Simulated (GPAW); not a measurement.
## Geometry relaxation of SnHSF (part 1 of 5)

- system: SnHSF, SMILES [F][Sn][SH]
- method: optB88-vdW/dzp, scalar-relativistic datasets (GPAW 26.7.0)

The geometry comes from this level: GFN2-xTB. Figures and captions count atoms from 1; the log counts them from 0 in places.

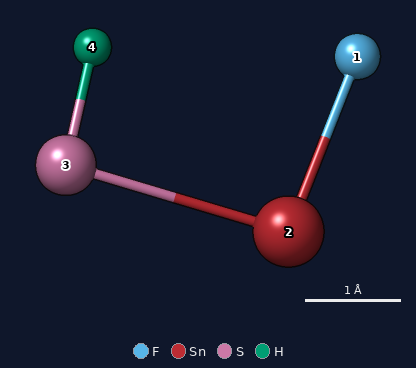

**Figure 1.** The starting structure (ball-and-stick view, seen at a tilt; atoms are numbered from 1 in the order of the input). Sticks mark near contacts.

## Key numbers

```json
{"quantity": "outcome", "value": "converged"}
{"quantity": "energy relative to the program's reference atoms", "value": "−63.0728 eV"}
{"quantity": "basis functions", "value": "54"}
{"quantity": "largest force", "value": "0.033 eV/Å"}
{"quantity": "HOMO", "value": "−6.28 eV"}
{"quantity": "LUMO", "value": "−3.26 eV"}
{"quantity": "dipole moment", "value": "2.38 D"}
{"quantity": "hardware", "value": "1 thread of Arm Neoverse V2, 24 GiB of memory available, shared host"}
{"quantity": "wall time", "value": "6.7 min"}
{"quantity": "peak memory", "value": "1 GiB"}
```

## Notes

Settings chosen away from the usual ones: smear set to methfessel-paxton; width set to 0.05.

## Input (relax.py)
```python
from ase.io import read, write
from ase.optimize import FIRE
from gpaw import GPAW

# Structure
molecule = read('mol.xyz')
molecule.set_cell([13.0, 13.0, 13.0])
molecule.center()

# DFT calculator
calculator = GPAW(mode='lcao',
                  basis='dzp',
                  h=0.2,
                  xc={'name': 'optB88-vdW', 'backend': 'libvdwxc'},
                  occupations={'name': 'methfessel-paxton', 'width': 0.05},
                  maxiter=100,
                  poissonsolver={'name': 'MomentCorrectionPoissonSolver', 'poissonsolver': 'fast', 'moment_corrections': 4},
                  symmetry='off',
                  legacy_gpaw=True,
                  txt='-')
molecule.calc = calculator

opt = FIRE(molecule, trajectory='mol.traj')
converged = opt.run(fmax=0.05, steps=100)
print('Converged:', converged)
print(f'Final energy = {molecule.get_potential_energy():.5f} eV')
print(f'r(H3-S2): {molecule.get_distance(3, 2):.4f} Ang')
print(f'r(Sn1-F0): {molecule.get_distance(1, 0):.4f} Ang')
write('relaxed.xyz', molecule)
```

## File mol.xyz
```
4

F     -1.725120    -0.577540     0.241540
Sn    -0.659370     1.154520     0.622740
S      1.450500     0.301470    -0.274160
H      0.933990    -0.878460    -0.590120
```

Launched with:
```bash
python relax.py > relax.log
```

## Log
```
___ ___ ___ _ _ _
 |   |   |_  | | | |
 | | | | | . | | | |
 |__ |  _|___|_____|  26.7.0
 |___|_|

units:  Angstrom and eV
cores:  1
OpenMP: False

Versions:
  Python: 3.12.14
  ASE:    3.29.0
  Numpy:  2.5.5
  Scipy:  1.18.1
  Libxc:  7.0.0

        _gpaw.cpython-312-aarch64-linux-gnu.so

Input parameters:
  basis: dzp
  h: 0.2
  maxiter: 100
  mode: lcao
  occupations: {name: methfessel-paxton,
                width: 0.05}
  poissonsolver: {moment_corrections: 4,
                  name: MomentCorrectionPoissonSolver,
                  poissonsolver: fast}
  symmetry: off
  xc: {backend: libvdwxc,
       name: optB88-vdW}

System changes: positions, numbers, cell, pbc, initial_charges, initial_magmoms

Initialize ...

species:
  F:
    name:    Fluorine
    Z:       9.0
    valence: 7
    core:    2
    charge:  0.0  # [|e|]
    file:    F.PBE.gz
    compensation charges:
      type: gauss
      rc: 0.20  # [Å]
      lmax: 2
    cutoffs:
      filter: 1.14  # [Å]
      core: 0.74  # [Å]
    projectors
    | kind |    occ | energy [eV] | rcut [Å] |
    |------|--------|-------------|----------|
    |   2s |  2.000 |     -29.898 |    0.635 |
    |   2p |  5.000 |     -11.110 |    0.635 |
    |    s |        |      -2.687 |    0.635 |
    |    p |        |      16.102 |    0.635 |
    |    d |        |       0.000 |    0.635 |

    LCAO basis set for F:
      Name: dzp
      File: F.dzp.basis.gz
      Number of radial functions: 5
      Number of spherical harmonics: 13
        l=0, rc=3.8594 Bohr: 2s-sz confined orbital
        l=1, rc=4.8750 Bohr: 2p-sz confined orbital
        l=0, rc=2.0156 Bohr: 2s-dz split-valence wave
        l=1, rc=2.6094 Bohr: 2p-dz split-valence wave
        l=2, rc=4.8750 Bohr: d-type Gaussian polarization
      Number of RI-basis functions 0

  Sn:
    name:    Tin
    Z:       50.0
    valence: 14
    core:    36
    charge:  0.0  # [|e|]
    file:    Sn.PBE.gz
    compensation charges:
      type: gauss
      rc: 0.38  # [Å]
      lmax: 2
    cutoffs:
      filter: 2.23  # [Å]
      core: 2.35  # [Å]
    projectors
    | kind |    occ | energy [eV] | rcut [Å] |
    |------|--------|-------------|----------|
    |   5s |  2.000 |     -10.538 |    1.201 |
    |   5p |  2.000 |      -3.696 |    1.270 |
    |   4d | 10.000 |     -25.845 |    1.185 |
    |    s |        |      16.674 |    1.201 |
    |    p |        |      23.515 |    1.270 |
    |    d |        |       1.367 |    1.185 |

    LCAO basis set for Sn:
      Name: dzp
      File: Sn.dzp.basis.gz
      Number of radial functions: 7
      Number of spherical harmonics: 23
        l=0, rc=7.1250 Bohr: 5s-sz confined orbital
        l=1, rc=9.5469 Bohr: 5p-sz confined orbital
        l=2, rc=4.0625 Bohr: 4d-sz confined orbital
        l=0, rc=4.1250 Bohr: 5s-dz split-valence wave
        l=1, rc=5.6719 Bohr: 5p-dz split-valence wave
        l=2, rc=2.5938 Bohr: 4d-dz split-valence wave
        l=2, rc=9.5469 Bohr: d-type Gaussian polarization
      Number of RI-basis functions 0

  S:
    name:    Sulfur
    Z:       16.0
    valence: 6
    core:    10
    charge:  0.0  # [|e|]
    file:    S.PBE.gz
    compensation charges:
      type: gauss
      rc: 0.24  # [Å]
      lmax: 2
    cutoffs:
      filter: 1.77  # [Å]
      core: 1.66  # [Å]
    projectors
    | kind |    occ | energy [eV] | rcut [Å] |
    |------|--------|-------------|----------|
    |   3s |  2.000 |     -17.254 |    0.974 |
    |   3p |  4.000 |      -7.008 |    0.979 |
    |    s |        |       9.957 |    0.974 |
    |    p |        |      20.203 |    0.979 |
    |    d |        |       0.000 |    0.900 |

    LCAO basis set for S:
      Name: dzp
      File: S.dzp.basis.gz
      Number of radial functions: 5
      Number of spherical harmonics: 13
        l=0, rc=5.5156 Bohr: 3s-sz confined orbital
        l=1, rc=6.9375 Bohr: 3p-sz confined orbital
        l=0, rc=3.0469 Bohr: 3s-dz split-valence wave
        l=1, rc=3.9375 Bohr: 3p-dz split-valence wave
        l=2, rc=6.9375 Bohr: d-type Gaussian polarization
      Number of RI-basis functions 0

  H:
    name:    Hydrogen
    Z:       1.0
    valence: 1
    core:    0
    charge:  0.0  # [|e|]
    file:    H.PBE.gz
    compensation charges:
      type: gauss
      rc: 0.15  # [Å]
      lmax: 2
    cutoffs:
      filter: 0.85  # [Å]
      core: 0.53  # [Å]
    projectors
    | kind |    occ | energy [eV] | rcut [Å] |
    |------|--------|-------------|----------|
    |   1s |  1.000 |      -6.494 |    0.476 |
    |    s |        |      20.717 |    0.476 |
    |    p |        |       0.000 |    0.476 |

    LCAO basis set for H:
      Name: dzp
      File: H.dzp.basis.gz
      Number of radial functions: 3
      Number of spherical harmonics: 5
        l=0, rc=6.4219 Bohr: 1s-sz confined orbital
        l=0, rc=3.6094 Bohr: 1s-dz split-valence wave
        l=1, rc=6.4219 Bohr: p-type Gaussian polarization
      Number of RI-basis functions 0

Reference energy: -181594.884152  # eV

Spin-paired calculation

Convergence criteria:
 Maximum [total energy] change in last 3 cyles: 0.0005 eV / valence electron
 Maximum integral of absolute [dens]ity change: 0.0001 electrons / valence electron
 Maximum integral of absolute [eigenst]ate change: 4e-08 eV^2 / valence electron
 Maximum number of scf [iter]ations: 100
 (Square brackets indicate name in SCF output, whereas a 'c' in
 the SCF output indicates the quantity has converged.)

Symmetries present (total): 1

  ( 1  0  0)
  ( 0  1  0)
  ( 0  0  1)

1 k-point (Gamma)
1 k-point in the irreducible part of the Brillouin zone
       k-points in crystal coordinates                weights
   0:     0.00000000    0.00000000    0.00000000          1/1

Wave functions: LCAO
  Diagonalizer: Serial LAPACK
  Atomic Correction: dense with blas
  Data-type: float

Occupation numbers: Methfessel-Paxton:
  width: 0.0500  # eV
  order: 0

Eigensolver
   LCAO using direct dense diagonalizer

Densities:
  Coarse grid: 64*64*64 grid
  Fine grid: 128*128*128 grid
  Total Charge: 0.000000

Density mixing:
  Method: separate
  Backend: msr1
  Linear mixing parameter: 0.05
  old densities: 10
  Width of damping distribution: 1.1
  Damping of long wavelength oscillations: 1  # (no daming)

Hamiltonian:
  XC and Coulomb potentials evaluated on a 128*128*128 grid
  Using the optB88 Exchange-Correlation functional
  Interpolation: tri-quintic (5. degree polynomial)
  Poisson solver: FastPoissonSolver using
    Stencil: 6*3+1=19 point O(h^6) finite-difference Laplacian
    FFT axes: []
    FST axes: [np.int64(0), np.int64(1), np.int64(2)]

    1 moment corrections:
      [center] range(0, 4)

XC parameters: optB88 with libvdwxc
  Mode: serial
  Semilocal: GGA_X_OPTB88_VDW+LDA_C_PW with 2 nearest neighbor stencil
  Corresponding non-local functional: vdW-DF
  Local blocksize: 128 x 128 x 128
  PAW datasets: PBE

Memory estimate:
  Process memory now: 340.96 MiB
  Calculator: 153.37 MiB
    Density: 96.28 MiB
      Arrays: 50.70 MiB
      Localized functions: 7.43 MiB
      Mixer: 38.15 MiB
    Hamiltonian: 49.36 MiB
      Arrays: 33.16 MiB
      XC: 0.00 MiB
      Poisson: 15.63 MiB
      vbar: 0.57 MiB
    Wavefunctions: 7.72 MiB
      C [qnM]: 0.01 MiB
      S, T [2 x qmm]: 0.04 MiB
      P [aqMi]: 0.00 MiB
      BasisFunctions: 7.67 MiB
      Eigensolver: 0.00 MiB

Total number of cores used: 1

Number of atoms: 4
Number of atomic orbitals: 54
Number of bands in calculation: 18
Number of valence electrons: 28
Bands to converge: occupied

... initialized

Initializing position-dependent things.

Density initialized from atomic densities
         .-------------------------------.
        /|                               |
       / |                               |
      /  |                               |
     /   |                               |
    /    |                               |
   /     |                               |
  /      |                               |
 *       |                               |
 |       |                               |
 |       |                               |
 |       |          Sn                   |
 |       |       F       S               |
 |       |             H                 |
 |       |                               |
 |       |                               |
 |       .-------------------------------.
 |      /                               /
 |     /                               /
 |    /                               /
 |   /                               /
 |  /                               /
 | /                               /
 |/                               /
 *-------------------------------*

Atomic positions and initial magnetic moments

Positions:
   0 F      4.912190    5.784430    6.725230    ( 0.0000,  0.0000,  0.0000)
   1 Sn     5.977940    7.516490    7.106430    ( 0.0000,  0.0000,  0.0000)
   2 S      8.087810    6.663440    6.209530    ( 0.0000,  0.0000,  0.0000)
   3 H      7.571300    5.483510    5.893570    ( 0.0000,  0.0000,  0.0000)

Unit cell:
           periodic     x           y           z      points  spacing
  1. axis:    no    13.000000    0.000000    0.000000    64     0.2031
  2. axis:    no     0.000000   13.000000    0.000000    64     0.2031
  3. axis:    no     0.000000    0.000000   13.000000    64     0.2031

  Lengths:  13.000000  13.000000  13.000000
  Angles:   90.000000  90.000000  90.000000

Effective grid spacing dv^(1/3) = 0.2031

iter:   1 00:00:06   -64.494884        c
iter:   2 00:00:09   -64.124386        c -1.08
iter:   3 00:00:11   -63.040680        c -1.11
iter:   4 00:00:13   -63.044055        c -1.52
iter:   5 00:00:16   -62.983391        c -1.79
iter:   6 00:00:18   -62.979478        c -2.43
iter:   7 00:00:20   -62.979156c       c -2.82
iter:   8 00:00:23   -62.979140c       c -3.55
iter:   9 00:00:25   -62.979140c       c -3.90
iter:  10 00:00:28   -62.979139c       c -4.21c

Converged after 10 iterations.

Dipole moment: (0.079054, 0.486925, 0.166725) |e|*Ang

Energy contributions relative to reference atoms: (reference = -181594.884152)

Kinetic:        +35.059240
Potential:      -33.734673
External:        +0.000000
XC:             -64.807629
Entropy (-ST):   +0.000000
Local:           +0.503922
SIC:             +0.000000
--------------------------
Free energy:    -62.979139
Extrapolated:   -62.979139

Non-local optB88 correlation energy: 4.682885
Semilocal GGA_X_OPTB88_VDW+LDA_C_PW energy: -240.840030
(Not including atomic contributions)
 Band  Eigenvalues  Occupancy
    0    -27.25159    2.00000
    1    -26.57362    2.00000
    2    -26.55956    2.00000
    3    -26.48895    2.00000
    4    -26.37200    2.00000
    5    -25.69195    2.00000
    6    -17.86216    2.00000
    7    -11.66514    2.00000
    8     -9.84360    2.00000
    9     -8.17768    2.00000
   10     -7.92927    2.00000
   11     -7.77544    2.00000
   12     -6.43246    2.00000
   13     -6.38129    2.00000
   14     -3.31460    0.00000
   15     -1.50784    0.00000
   16     -0.65937    0.00000
   17      0.79530    0.00000

Fermi level: -4.78331

Gap: 3.067 eV
Transition (v -> c):
  (s=0, k=0, n=13, [0.00, 0.00, 0.00]) -> (s=0, k=0, n=14, [0.00, 0.00, 0.00])
No difference between direct/indirect transitions

Forces in eV/Ang:
  0 F     0.64336    0.96980    0.20926
  1 Sn   -0.86435   -0.89310   -0.11187
  2 S     0.86574    1.04125    0.19789
  3 H    -0.62042   -1.08658   -0.25900

      Step     Time          Energy          fmax
FIRE:    0 00:00:28      -62.979139        1.368525
System changes: positions

Initializing position-dependent things.

Density initialized from wave functions
         .-------------------------------.
        /|                               |
       / |                               |
      /  |                               |
     /   |                               |
    /    |                               |
   /     |                               |
  /      |                               |
 *       |                               |
 |       |                               |
 |       |                               |
 |       |          Sn                   |
 |       |       F       S               |
 |       |             H                 |
 |       |                               |
 |       |                               |
 |       .-------------------------------.
 |      /                               /
 |     /                               /
 |    /                               /
 |   /                               /
 |  /                               /
 | /                               /
 |/                               /
 *-------------------------------*

Atomic positions and initial magnetic moments

Positions:
   0 F      4.918624    5.794128    6.727323    ( 0.0000,  0.0000,  0.0000)
   1 Sn     5.969296    7.507559    7.105311    ( 0.0000,  0.0000,  0.0000)
   2 S      8.096467    6.673852    6.211509    ( 0.0000,  0.0000,  0.0000)
   3 H      7.565096    5.472644    5.890980    ( 0.0000,  0.0000,  0.0000)

Unit cell:
           periodic     x           y           z      points  spacing
  1. axis:    no    13.000000    0.000000    0.000000    64     0.2031
  2. axis:    no     0.000000   13.000000    0.000000    64     0.2031
  3. axis:    no     0.000000    0.000000   13.000000    64     0.2031

  Lengths:  13.000000  13.000000  13.000000
  Angles:   90.000000  90.000000  90.000000

Effective grid spacing dv^(1/3) = 0.2031

iter:   1 00:00:30   -63.036424        c
iter:   2 00:00:32   -63.034347        c -2.36
iter:   3 00:00:35   -63.029733c       c -2.43
iter:   4 00:00:37   -63.029556c       c -2.94
iter:   5 00:00:39   -63.029535c       c -3.28
iter:   6 00:00:42   -63.029533c       c -3.69
iter:   7 00:00:44   -63.029533c       c -4.42c

Converged after 7 iterations.

Dipole moment: (0.057812, 0.468024, 0.165058) |e|*Ang

Energy contributions relative to reference atoms: (reference = -181594.884152)

Kinetic:        +34.970994
Potential:      -33.796560
External:        +0.000000
XC:             -64.711634
Entropy (-ST):   +0.000000
Local:           +0.507668
SIC:             +0.000000
--------------------------
Free energy:    -63.029533
Extrapolated:   -63.029533

Non-local optB88 correlation energy: 4.678454
Semilocal GGA_X_OPTB88_VDW+LDA_C_PW energy: -240.722072
(Not including atomic contributions)
 Band  Eigenvalues  Occupancy
    0    -27.37397    2.00000
    1    -26.54457    2.00000
    2    -26.53034    2.00000
    3    -26.46180    2.00000
    4    -26.34378    2.00000
    5    -25.69096    2.00000
    6    -17.74871    2.00000
    7    -11.64092    2.00000
    8     -9.80996    2.00000
    9     -8.25551    2.00000
   10     -8.05293    2.00000
   11     -7.86345    2.00000
   12     -6.39959    2.00000
   13     -6.35486    2.00000
   14     -3.29002    0.00000
   15     -1.43010    0.00000
   16     -0.66017    0.00000
   17      0.60741    0.00000

Fermi level: -4.78331

Gap: 3.065 eV
Transition (v -> c):
  (s=0, k=0, n=13, [0.00, 0.00, 0.00]) -> (s=0, k=0, n=14, [0.00, 0.00, 0.00])
No difference between direct/indirect transitions

Forces in eV/Ang:
  0 F     0.48127    0.71400    0.15915
  1 Sn   -0.65496   -0.62870   -0.06375
  2 S     0.45035    0.36230    0.08141
  3 H    -0.31048   -0.44983   -0.09373

FIRE:    1 00:00:44      -63.029533        0.910113
System changes: positions

Initializing position-dependent things.

Density initialized from wave functions
         .-------------------------------.
        /|                               |
       / |                               |
      /  |                               |
     /   |                               |
    /    |                               |
   /     |                               |
  /      |                               |
 *       |                               |
 |       |                               |
 |       |                               |
 |       |          Sn                   |
 |       |       F       S               |
 |       |             H                 |
 |       |                               |
 |       |                               |
 |       .-------------------------------.
 |      /                               /
 |     /                               /
 |    /                               /
 |   /                               /
 |  /                               /
 | /                               /
 |/                               /
 *-------------------------------*

Atomic positions and initial magnetic moments
```
